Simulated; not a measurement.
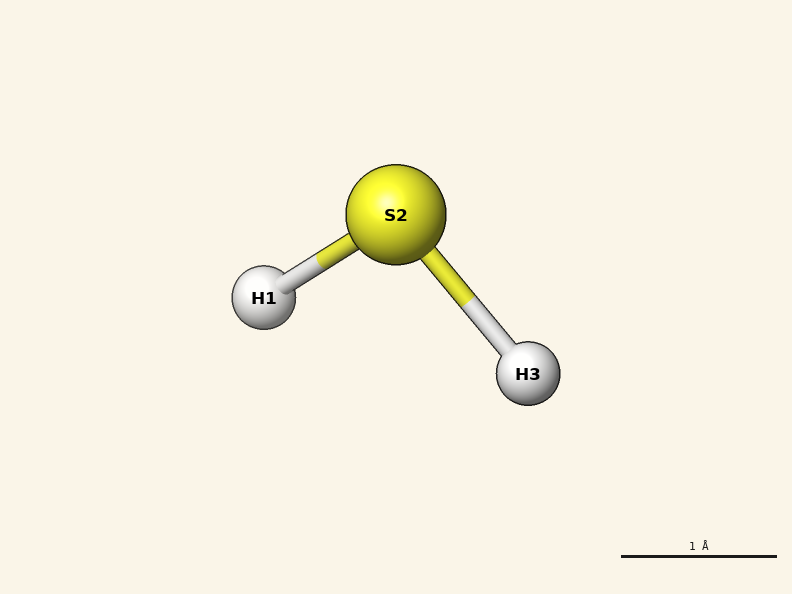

The view is orthographic, and the bar gives the scale. The geometry was computed by an optimisation with PBE0-D4/def2-TZVP.

Give an XYZ file in the frame of the picture: x to the right, y up, z towards the viewer, origin at the mean of the atomic positions.

```xyz
3
H2S
H   -0.85  -0.01  -0.55
S    0.00   0.52   0.34
H    0.85  -0.51   0.21
```

Run time: the PBE0-D4/def2-TZVP relaxation behind this (3 atoms in its input) needed 0.5 s (wall time) on 4 threads of Arm Neoverse V2. The host was shared, and the program was a development build.
